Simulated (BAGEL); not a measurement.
# HF/def2-SVPD (density fitting with qzvpp-jkfit) run of SiH3SeCl (SMILES Cl[SiH2][SeH])

What is the energy change on altering one bond length of SiH3SeCl at HF/def2-SVPD (density fitting with qzvpp-jkfit)? 

Program for the calculation: BAGEL 1.2.2.

3 further runs of the same task are left out: 1 that didn't finish, 2 set aside as unsound or not needed.

### Step 1. The structure to begin with

SiH3SeCl has 6 atoms, charge 0, and is taken as a singlet. As SMILES, `Cl[SiH2][SeH]`. Geometry: relaxed at PBE0-D4/def2-TZVP. This is one conformer, not always the lowest.

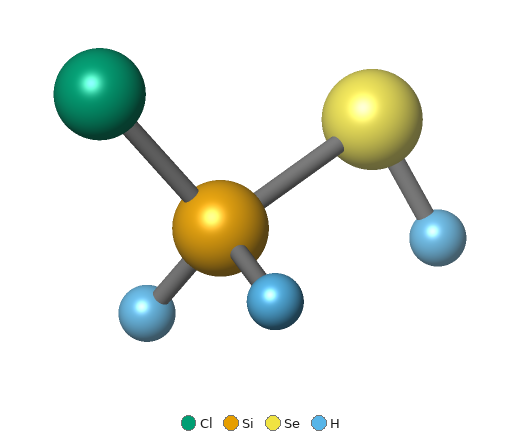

Viewed from a chosen angle; chlorine teal, silicon amber, selenium yellow, hydrogen blue.

### Step 2. A single-point energy at HF/def2-SVPD (density fitting with qzvpp-jkfit)

File job.json:

```json
{ "bagel": [

{
  "title": "molecule",
  "basis": "def2-svpd.json",
  "df_basis": "qzvpp-jkfit",
  "angstrom": "true",
  "geometry": [
    { "atom": "Cl", "xyz": [      -2.338100,       0.106600,      -0.077400 ] },
    { "atom": "Si", "xyz": [      -0.321100,      -0.072300,      -0.384700 ] },
    { "atom": "Se", "xyz": [       0.656200,       0.318000,       1.627200 ] },
    { "atom": "H", "xyz": [      -0.039300,      -1.440900,      -0.874100 ] },
    { "atom": "H", "xyz": [       0.088300,       0.926300,      -1.398200 ] },
    { "atom": "H", "xyz": [       1.996000,       0.098300,       1.060800 ] }
  ]
},

{
  "title": "hf"
},

{
  "title": "print",
  "file": "orbitals.molden",
  "orbitals": "true"
}

]}
```

The basis set def2-SVPD is read from a file made from the Basis Set Exchange's data (not shown).

The run is started by

```
$ BAGEL_NUM_THREADS=1 BAGEL job.json > job.out
```

The program printed:

```text
* using 1 threads per process

  ===============================================================
  ===============================================================

  *** Geometry ***

  { "atom" : "Cl", "xyz" : [     -4.418369,      0.201445,     -0.146265 ] },
  { "atom" : "Si", "xyz" : [     -0.606791,     -0.136627,     -0.726978 ] },
  { "atom" : "Se", "xyz" : [      1.240038,      0.600933,      3.074962 ] },
  { "atom" : "H", "xyz" : [     -0.074266,     -2.722906,     -1.651810 ] },
  { "atom" : "H", "xyz" : [      0.166863,      1.750453,     -2.642215 ] },
  { "atom" : "H", "xyz" : [      3.771893,      0.185760,      2.004621 ] },

  Number of auxiliary basis functions:      576

  Since a DF basis is specified, we compute 2- and 3-index integrals:
    o Being stored without compression. Storage requirement is 0.062 GB

  Number of basis functions:      116
  Number of electrons      :       68

    * METHOD: MOLECULE                             0.39

  *** RHF ***

  === Nuclear Repulsion ===
   306.2517511126

      * DIIS with orbital gradients will be used.

  === RHF iteration (def2-svpd.json) ===
      0      -3149.48932789          0.00854417           0.18
      1      -3149.56075114          0.00393666           0.17
      2      -3149.57342418          0.00098207           0.18
      3      -3149.57458118          0.00020460           0.17
      4      -3149.57462590          0.00006243           0.17
      5      -3149.57463162          0.00001814           0.17
      6      -3149.57463209          0.00000521           0.17
      7      -3149.57463212          0.00000140           0.17
      8      -3149.57463212          0.00000043           0.17
      9      -3149.57463212          0.00000017           0.17
     10      -3149.57463212          0.00000006           0.17
     11      -3149.57463212          0.00000002           0.17
     12      -3149.57463212          0.00000001           0.18
    * SCF iteration converged.

    * Permanent dipole moment:
           (   -0.637188,     0.127387,     0.400503) a.u.

    * METHOD: HF                                   2.63

    * METHOD: PRINT                                0.03

  ===============================================================
```

It took 3.3 s on 1 thread of Arm Neoverse V1, shared host; peak memory 0.2 GiB.

### Step 3. The distorted shape at the same level

File hf.json:

```json
{ "bagel" : [

{
  "title" : "molecule",
  "basis" : "def2-svpd.json",
  "df_basis" : "qzvpp-jkfit",
  "angstrom" : "true",
  "geometry" : [
    { "atom" : "Cl", "xyz" : [   -4.758473,    0.321278,    0.291356 ] },
    { "atom" : "Si", "xyz" : [   -0.321100,   -0.072300,   -0.384700 ] },
    { "atom" : "Se", "xyz" : [    0.656200,    0.318000,    1.627200 ] },
    { "atom" : "H", "xyz" : [   -0.039300,   -1.440900,   -0.874100 ] },
    { "atom" : "H", "xyz" : [    0.088300,    0.926300,   -1.398200 ] },
    { "atom" : "H", "xyz" : [    1.996000,    0.098300,    1.060800 ] }
  ]
},
{ "title" : "hf" },
{ "title" : "print", "file" : "orbitals.molden", "orbitals" : "true" }

]}
```

The basis set def2-SVPD is read from a file made from the Basis Set Exchange's data (not shown).

The run is started by

```
$ BAGEL_NUM_THREADS=1 BAGEL hf.json > hf.out
```

The program printed:

```text
* using 1 threads per process

  ===============================================================
  ===============================================================

  *** Geometry ***

  { "atom" : "Cl", "xyz" : [     -8.992211,      0.607127,      0.550583 ] },
  { "atom" : "Si", "xyz" : [     -0.606791,     -0.136627,     -0.726978 ] },
  { "atom" : "Se", "xyz" : [      1.240038,      0.600933,      3.074962 ] },
  { "atom" : "H", "xyz" : [     -0.074266,     -2.722906,     -1.651810 ] },
  { "atom" : "H", "xyz" : [      0.166863,      1.750453,     -2.642215 ] },
  { "atom" : "H", "xyz" : [      3.771893,      0.185760,      2.004621 ] },

  Number of auxiliary basis functions:      576

  Since a DF basis is specified, we compute 2- and 3-index integrals:
    o Being stored without compression. Storage requirement is 0.062 GB

  Number of basis functions:      116
  Number of electrons      :       68

    * METHOD: MOLECULE                             0.38

  *** RHF ***

  === Nuclear Repulsion ===
   235.5022093987

      * DIIS with orbital gradients will be used.

  === RHF iteration (def2-svpd.json) ===
      0      -3149.19067665          0.01069641           0.19
      1      -3148.61389312          0.01656524           0.18
      2      -3149.31339165          0.00526119           0.18
      3      -3149.34559676          0.00292865           0.18
      4      -3149.35729392          0.00154778           0.18
      5      -3149.36300491          0.00074944           0.18
      6      -3149.36633642          0.00034151           0.18
      7      -3149.36699810          0.00015983           0.18
      8      -3149.36719412          0.00004630           0.18
      9      -3149.36720014          0.00001769           0.18
     10      -3149.36720103          0.00000863           0.18
     11      -3149.36720133          0.00000506           0.18
     12      -3149.36720155          0.00000382           0.18
     13      -3149.36720182          0.00000159           0.18
     14      -3149.36720186          0.00000063           0.17
     15      -3149.36720186          0.00000021           0.18
     16      -3149.36720186          0.00000008           0.17
     17      -3149.36720186          0.00000003           0.18
     18      -3149.36720186          0.00000002           0.18
     19      -3149.36720186          0.00000001           0.18
    * SCF iteration converged.

    * Permanent dipole moment:
           (   -6.045206,     0.496249,     0.723381) a.u.

    * METHOD: HF                                   4.03

    * METHOD: PRINT                                0.03

  ===============================================================
```

Wall time 4.8 s (1 thread of Arm Neoverse V1, shared host); peak memory 0.2 GiB.

### Step 4. Results

At HF/def2-SVPD (density fitting with qzvpp-jkfit):

```
                                                           quantity           value
                                          first shape: total energy  -3149.57463 Eh
                                         first shape: dipole moment          1.94 D
                                           first shape: HOMO energy        -9.94 eV
                                           first shape: LUMO energy         1.83 eV
                                         first shape: HOMO–LUMO gap        11.78 eV
                                      distorted shape: total energy  -3149.36720 Eh
                                     distorted shape: dipole moment         15.53 D
                                       distorted shape: HOMO energy        -8.30 eV
                                       distorted shape: LUMO energy        -3.48 eV
                                     distorted shape: HOMO–LUMO gap         4.83 eV
energy change with the Cl1–Si2 bond stretched from 2.048 to 4.506 Å        5.644 eV
```

**Reading.** One bond (distorted shape) is far stretched, which a spin-restricted single reference describes badly; a broken-symmetry solution may lie lower. With the Cl1–Si2 bond stretched from 2.048 to 4.506 Å the energy rises by 5.64 eV (130 kcal/mol). The first shape isn't relaxed at this level, so the change isn't measured from a minimum. A restricted reference can't describe the breaking bond well at this length.
